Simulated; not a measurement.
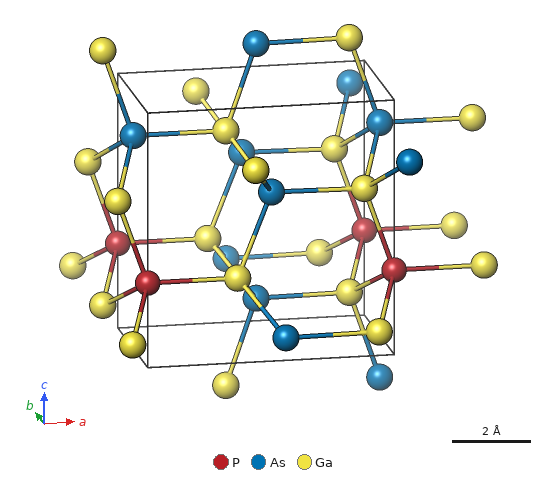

A ball-and-stick rendering, viewed slightly off an axis. The conventional unit cell is drawn as a box. Atoms outside the box are added where they are bonded to one inside.

Ga₄As₃P, space group Pm (No. 6), a = 6.522 Å, b = 3.957 Å, c = 6.848 Å, α = 90.00°, β = 90.00°, γ = 90.00°. It goes back to a structure type filled with these elements by a generator (whether the compound takes this form wasn't checked). Earlier steps of the study may have refined or changed the cell and positions. It went into a calculation with the program.

This one geometry was computed with an electronic-structure code (DFT, plane waves, PAW) at five levels of theory: PBE, HSE06, r2SCAN, PBE with spin-orbit coupling and PBE0. It was relaxed beforehand with r2SCAN.

Question: Which level gives the highest pressure at this volume, and what does that say about its equilibrium volume?

Answer: Highest: PBE (2.7 GPa) and PBE with spin-orbit coupling (2.7 GPa), which points to the largest equilibrium volume. Lowest, with the smallest volume: r2SCAN (0.0 GPa) and PBE0 (0.3 GPa). Levels within 0.5 GPa of each other can't be told apart.

Question: How does the band gap change with the level of theory?

Answer: PBE with spin-orbit coupling: a gap of 0.65 eV, direct; PBE: a gap of 0.73 eV, direct; r2SCAN: a gap of 1.17 eV, direct; HSE06: a gap of 1.56 eV, direct; PBE0: a gap of 2.22 eV, direct.

Question: Collect the results in a table.

Answer:
| level | cutoff (eV) | k-mesh of the run's cell | gap (eV) | pressure (GPa) |
| --- | --- | --- | --- | --- |
| PBE | 420 | 4×6×4 | 0.73 | 2.7 |
| HSE06 | 420 | 2×4×2 | 1.56 | 0.5 |
| r2SCAN | 500 | 4×6×4 | 1.17 | 0.0 |
| PBE with spin-orbit coupling | 420 | 4×6×4 | 0.65 | 2.7 |
| PBE0 | 420 | 2×4×2 | 2.22 | 0.3 |

Gaps are taken on the k-mesh, the band path or extra points of each run.

Time and hardware: 5 timed runs behind this (inputs of 8 atoms) needed 31 s to 2.6 min of wall time each (median 2.5 min), on 4 threads of Arm Neoverse V1. Of these: r2SCAN single point, 31 s; PBE band structure, 35 s; PBE0 single point, 2.5 min; HSE06 single point, 2.5 min. Launch command: `dft run input.yaml --threads 4 --pin off --max-ram 6451MiB --backend cpu --events-out ev --progress --plain --runs-dir out`. The times give a sense of scale, and aren't a controlled comparison. The hosts were shared, and the program was a development build.
